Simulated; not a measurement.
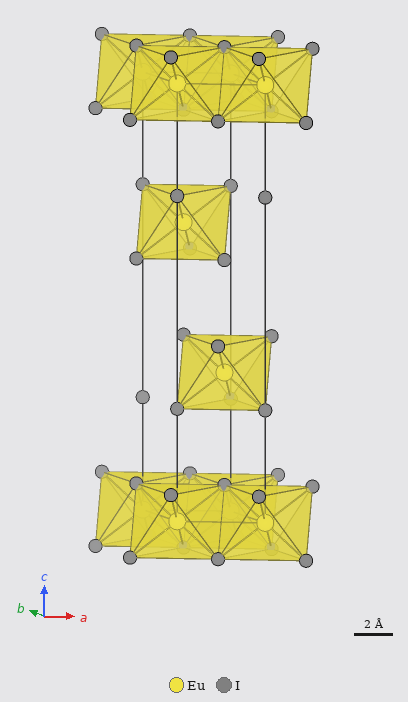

*The structure as given in the input (polyhedral view of the cell 3 times as large as that of the calculation, set on its symmetry axes, seen slightly off an axis; polyhedra are completed across the faces of the cell). An atom can appear more than once, as a periodic image.*

**EuI2: single-point calculation**

The run: single-point calculation of EuI2 (3 atoms in the cell). Method and program: DFT, PBE, plane waves, PAW, spin-polarised.

The structure was built on a prototype by a generator; it need not be a known phase.

The program's output
```
basis.fft_grid_basis auto: the FFT boxes are laid along the combinations [[1, 0, -1], [0, 1, -1], [0, 0, 1]] of the cell's own vectors, 4.730, 4.730 and 8.323 Å long. The dense box has 32×32×60 points. Along the cell's own vectors, as sized, it would have 60×60×60, 3.52 times as many. Of the 12 symmetry operations that the crystal satisfies within crystal.symmetry.tolerance (time reversal apart; of a slab, those that keep its plane) the dense box along the cell's own vectors carries 12, and the one as laid loses 8 of those. basis.fft_grid_basis: typed keeps the cell's own vectors: state it where this run's energies or levels are differenced outside the engine with another run's, or held beside a run that keeps those vectors.
Engine: dft, aarch64-unknown-linux-gnu
Pseudopotentials: kind: paw
Pseudopotential: Eu, paw, valence charge 17, recommended cutoff 420 eV (normal), Eu.paw
Pseudopotential: I, paw, valence charge 17, recommended cutoff 420 eV (normal), I.paw
Functional definition: PBE
  parameter kappa = 0.804
  parameter beta = 0.06672455060314922
  exchange = pbe_x(kappa = kappa, mu = beta*pi^2/3)
  correlation = pbe_c(beta = beta)
Crystal: 3 atoms, lattice volume = 152.349 Å³
Basis set: ecut = 420 eV, 2949 PW (Γ), FFT grids on a1−a3, a2−a3, a3, exchange–correlation on 64×64×120 points (8 copies of the dense FFT grid, shifted against one another)
Bands: 35, of which v1, the nominal top of the filled ones, is band 26 counted from 1 (25 counted from 0)
Symmetry: 12 space group operations
Space group: R-3m (ITA 166), of the structure as read, at distance tolerance 5.3e-5 Å
Magnetic group: BNS 166.97 (UNI 1327), of the structure as read, at distance tolerance 5.3e-5 Å
k-points: 60 of 512
Non-local potential: Eu, projectors of the file, l = 0: 3, l = 1: 2, l = 2: 2, l = 3: 3
Non-local potential: I, projectors of the file, l = 0: 2, l = 1: 2, l = 2: 2, l = 3: 2
PAW form: soft (Blöchl's): semilocal exchange-correlation on the pseudo side does not see the compensation charge
PAW one-centre angular grid: Eu, 590 points (default); XC on 64 Gauss nodes
PAW one-centre angular grid: I, 590 points (default); XC on 64 Gauss nodes
Initial density: superposition of atomic densities (chi_scale 0.1, normalization cell)
Starting moments: Σ|m| = 7 μB on 1 of 3 sites
Initial wavefunctions: pseudopotential atomic-orbital guess
Functional: x = pbe(κ = 0.804, μ = 0.2195149727645171), c = pbe(β = 0.06672455060314922)
iter 1 solved again at ethr=2.13e-3 eV; its pass at ethr=1.00e-1 eV (dr2=1.09e0 eV) is discarded
SCF iter   1: F=—  HF=-23795.361119 eV  |F-HF|=—  |Δ(HF+E_count)|=         —  Δρ=3.28e-2 (↑3.28e-2 ↓1.19e-2)  dr2=1.17e0  dr2_m=6.01e-1  M=7.000 μB ∫|m|=7.162 μB  β_m=0.30  ethr=2.13e-3  ⟨swp⟩=6.6  Hψ=22730  notcnv=0
Mixer restart at iter 1: flushing history
preconditioner: auto → Resta (q_TF=auto, 2.273 Å⁻¹)  ε∞=4.6  [insulator: Δε(μ)=0.105 eV  Ē_g=7.645 eV  σ=0.050 eV  W_gap=0.62  n_scr=28 (ndim 8)  ℏωp=14.4 eV  f_vac=0.217  D(μ)=7.30/eV (n_scr^D=60)  ε∞_Penn≈4.6]
spin=Collinear: Resta preconditioning applied to the charge; magnetization (m = ρ↑ − ρ↓) channel mixes plain (no charge-response kernel on spin).
SCF iter   2: F=—  HF=-23795.892641 eV  |F-HF|=—  |Δ(HF+E_count)|=   5.32e-1  Δρ=1.92e-2 (↑1.92e-2 ↓8.71e-3)  dr2=4.28e-1  dr2_m=2.31e-1  M=7.000 μB ∫|m|=7.147 μB  β_m=0.45  ethr=2.13e-3  ⟨swp⟩=4.3  Hψ=10865  notcnv=0
preconditioner: auto → none  [metal: Δε(μ)=0.007 eV  Ē_g=7.686 eV  σ=0.050 eV  W_gap=0.07  n_scr=28 (ndim 8)  ℏωp=14.4 eV  f_vac=0.219  D(μ)=6.44/eV (n_scr^D=48)]
SCF iter   3: F=—  HF=-23796.595447 eV  |F-HF|=—  |Δ(HF+E_count)|=   7.03e-1  Δρ=1.10e-2 (↑1.10e-2 ↓3.19e-3)  dr2=1.15e-1  dr2_m=6.18e-2  M=7.000 μB ∫|m|=7.157 μB  β_m=0.60  ethr=8.39e-4  ⟨swp⟩=5.5  Hψ=13179  notcnv=0  defer=7
SCF iter   4: F=—  HF=-23797.063049 eV  |F-HF|=—  |Δ(HF+E_count)|=   4.68e-1  Δρ=5.40e-3 (↑5.40e-3 ↓1.62e-3)  dr2=8.47e-2  dr2_m=1.05e-2  M=7.000 μB ∫|m|=7.167 μB  β_m=0.60  ethr=2.26e-4  ⟨swp⟩=6.0  Hψ=14019  notcnv=0  defer=21
SCF iter   5: F=—  HF=-23797.221982 eV  |F-HF|=—  |Δ(HF+E_count)|=   1.59e-1  Δρ=1.43e-3 (↑1.25e-3 ↓1.43e-3)  dr2=1.23e-2  dr2_m=1.10e-3  M=7.000 μB ∫|m|=7.151 μB  β_m=0.61  ethr=1.66e-4  ⟨swp⟩=6.0  Hψ=14340  notcnv=0  defer=3
iter 6 solved again at ethr=1.74e-6 eV; its pass at ethr=2.42e-5 eV (dr2=8.89e-4 eV) is discarded
SCF iter   6: F=—  HF=-23797.234507 eV  |F-HF|=—  |Δ(HF+E_count)|=   1.25e-2  Δρ=5.52e-4 (↑5.26e-4 ↓5.52e-4)  dr2=8.61e-4  dr2_m=1.74e-4  M=7.000 μB ∫|m|=7.147 μB  β_m=0.62  ethr=1.74e-6  ⟨swp⟩=3.5  Hψ=17967  notcnv=0  defer=2
SCF iter   7: F=—  HF=-23797.237553 eV  |F-HF|=—  |Δ(HF+E_count)|=   3.05e-3  Δρ=2.09e-4 (↑2.09e-4 ↓1.26e-4)  dr2=5.10e-5  dr2_m=1.95e-5  M=7.000 μB ∫|m|=7.141 μB  β_m=0.71  ethr=1.69e-6  ⟨swp⟩=4.3  Hψ=10564  notcnv=0  defer=1
SCF iter   8: F=—  HF=-23797.235997 eV  |F-HF|=—  |Δ(HF+E_count)|=   1.56e-3  Δρ=3.19e-5 (↑3.19e-5 ↓2.19e-5)  dr2=7.40e-7  dr2_m=8.51e-7  M=7.000 μB ∫|m|=7.138 μB  β_m=0.82  ethr=1.00e-7  ⟨swp⟩=4.6  Hψ=11330  notcnv=0  defer=2
SCF iter   9: F=—  HF=-23797.236000 eV  |F-HF|=—  |Δ(HF+E_count)|=   3.58e-6  Δρ=9.15e-6 (↑9.15e-6 ↓6.43e-6)  dr2=5.26e-8  dr2_m=6.23e-8  M=7.000 μB ∫|m|=7.137 μB  β_m=0.86  ethr=1.45e-9  ⟨swp⟩=5.0  Hψ=13120  notcnv=0  defer=1
SCF iter  10: F=-23797.236001 eV  HF=-23797.236001 eV  |F-HF|=3.78e-9  |Δ(HF+E_count)|=   3.30e-7  Δρ=2.32e-6 (↑2.32e-6 ↓1.43e-6)  dr2=4.07e-9  dr2_m=3.63e-9  M=7.000 μB ∫|m|=7.137 μB  ethr=1.03e-10  ⟨swp⟩=4.5  Hψ=11599  notcnv=0  defer=1
SCF 1 converged in 10 iterations: F = -23797.236001 eV  dr2 = 4.07e-9
  Residual-converged pass: ⟨swp⟩=2.8  Hψ=7442  notcnv=0  max |occ|·‖R‖ = 6.6e-6 eV (tolerance 6.7e-6 eV)  dr2=4.13e-9  dr2_m=3.65e-9  dr2_onsite=3.92e-9  max |Δocc| = 2.0e-37
  greatest PAW one-centre occupation: 1.000 electrons in one spin orbital (limit 2), on the Eu atom at site 0 (counted from 0), in its partial waves of l = 0
```

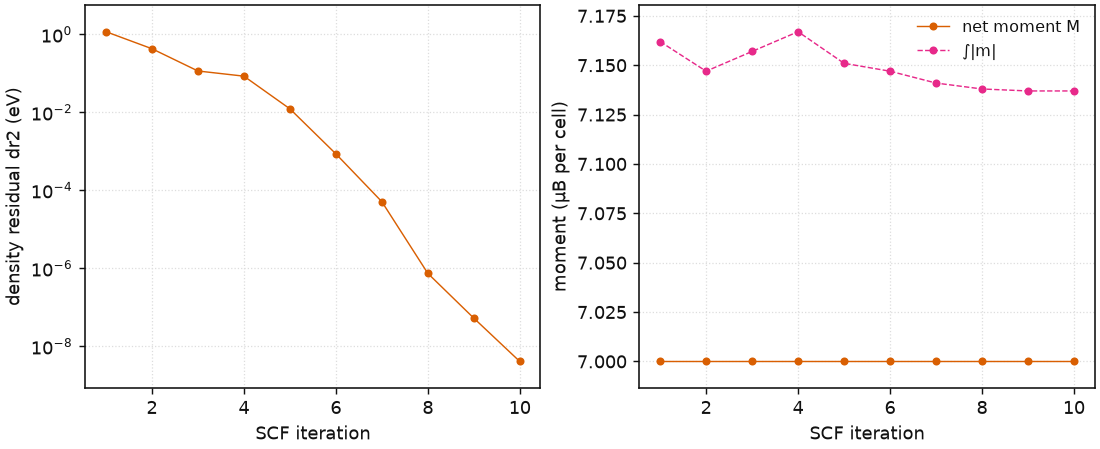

*Convergence of the self-consistent field: density residual dr2 and magnetic moment against the SCF iteration.*

The residual falls at every step. The net moment stays at 7.0 μB per cell.

```
SCF converged after 10 iterations
Magnetization: 7.0000 μB (29.0000 up, 22.0000 down)
Absolute magnetization: 7.1374 μB (∫|ρ↑−ρ↓|, with the PAW one-centre terms)
Spin contamination: 0.0086 ħ² per cell (⟨S²⟩ above its minimum at these occupations)
Per-site moments (μB) at R_I (Å): [(6.910396654870052, 1.3497178300837347), (-0.026729025013222635, 1.349717830083735), (-0.026729025013222635, 1.3497178300837347)]
Free energy (F): -23797.236001 eV
Harris-Foulkes:  -23797.236001 eV  (|F-HF|=3.78e-9)
Internal energy: -23797.236001 eV  (E = F + TS)
E sigma→0 (E₀):  -23797.236001 eV
Fermi energy:    6.108236 eV
--- Per-component energies (eV) ---
  E_band       = -920.086311
  E_kinetic    = 725.695410
  E_local      = -7719.497676  (includes V_loc(G=0)·N_el)
  E_nonlocal   = 300.927451
  E_hartree    = 3647.125175
  E_xc         = -431.794167
  E_vxc        = -457.960246  (∫ρ·V_xc dr)
  E_paw        = -16026.103899  (= ΣΔE_a)
  E_vpaw       = -1063.503782  (= ΣTr[D̂ρ^β])
  E_aug_tail   = -0.000017  (compensation charges beyond the density's cutoff)
  E_ewald      = -4293.588278
  E_smearing   = -0.000000  (= −TS)
  E_closure    = 0.000000  (closes the sum)
  Σ components = -23797.236001   (vs F -23797.236001, Δ=0.00e0)
--- Forces (eV/Å), atoms counted from 1 ---
  atom   1  Eu     0.00000000     0.00000000    -0.00000000
  atom   2  I     -0.00000000    -0.00000000    -0.00014025
  atom   3  I     -0.00000000     0.00000000     0.00014025
  max |Σ_I F_I| component: 5.78e-19 eV/Å
--- Stress (GPa, compression-positive) ---
       -0.004890       0.000000       0.000000
        0.000000      -0.004890      -0.000000
        0.000000      -0.000000      -0.005530
  P = ⅓ Tr σ = -0.0051 GPa (-0.051 kbar)
```

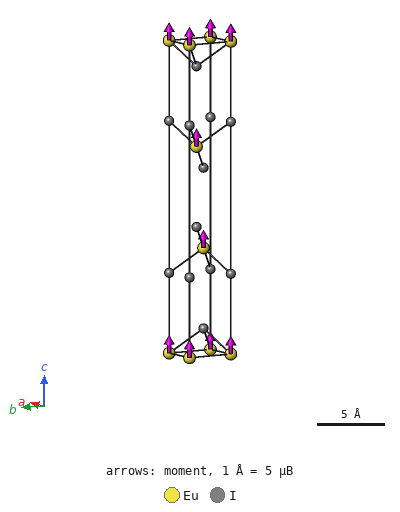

*Magnetic moments of the sites as pink arrows (ball-and-stick view of the cell 3 times as large as that of the calculation, set on its symmetry axes, seen at an oblique angle); small moments hardly show. The run is collinear, so the axis drawn is arbitrary.*

Site moments: Eu1 (6.91 μB). They are counted near the atoms and needn't add up to the moment of the cell. Atoms are counted from 1 in the order of the input.

The run was set up as follows.

The input
```yaml
crystal:
  lattice:
    - [2.36519680919, 1.365547014489, 7.861644567697]
    - [-2.36519680919, 1.365547014489, 7.861644567697]
    - [0.0, -2.731094028928, 7.861644567706]
  atoms:
    - { symbol: Eu, position: [0.0, 0.0, 0.0], spin: 7.0 }
    - { symbol: I, position: [0.2569264093, 0.2569264093, 0.2569264093] }
    - { symbol: I, position: [0.7430735907, 0.7430735907, 0.7430735907] }
basis:
  ecutwfc: 420
  ecutrho_ratio: 4
  precision: f64
kpoints:
  mp_grid: { grid: [8, 8, 8], shift: [0.5, 0.5, 0.5] }
hamiltonian:
  xc: pbe
scf:
  occupations: { method: gaussian, width: 0.05 }
  algorithm: density_mixing
  eigensolver: { kind: davidson }
output:
  forces: true
  stress: true
magnetization:
  spin_polarized: true
```

Launched with:
```bash
dft run input.yaml --threads 2 --pin off --max-ram 2662MiB --backend cpu --events-out ev --progress --plain --runs-dir out
```

Summary

- outcome: converged
- space group (tolerance 0.01 Å): R-3m (166)
- electrons treated: 51
- free energy: −23797.2360 eV
- Fermi energy: 6.108 eV
- net moment of the cell: 7.00 μB
- integrated absolute moment: 7.14 μB
- pressure: −0.01 GPa
- largest force (length of the vector): under 0.001 eV/Å
- hardware: 2 threads of Arm Neoverse V2, 24 GiB of memory available, shared host
- wall time: 27 s (CPU time 52 s)
- peak memory: 0.64 GiB

Settings chosen away from the usual ones: kpoints.mp_grid.shift = [0.5, 0.5, 0.5], scf.algorithm = "density_mixing", scf.eigensolver.kind = "davidson", basis.precision = "f64".
